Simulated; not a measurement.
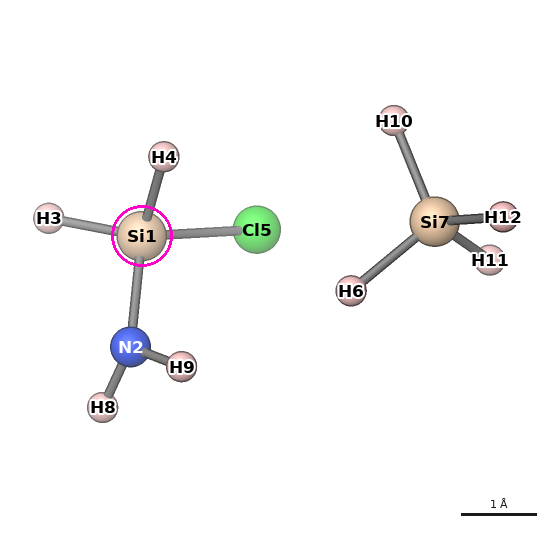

Orthographic view. Atoms fade into the background with distance from the viewer. Computed geometry: PBE0-D4/def2-TZVP optimisation.

Name the neighbours of the circled atom.

The circled atom is Si1; it is bonded to N2, H3, H4, Cl5.

Which two atoms are farthest apart in space?

H3 and H12, 6.96 Å.

Of Si1 and H4, which is nearer the viewer?

H4; the bond to Si1 points away from the viewer, so it looks shorter than its 1.48 Å.

Which atom is farthest from the viewer?

Cl5, 2.1 Å behind the mean position.

The PBE0-D4/def2-TZVP run behind this (12 atoms in its input) took 99 s on 4 threads of Arm Neoverse V1. The host was shared, and the program was a development build.
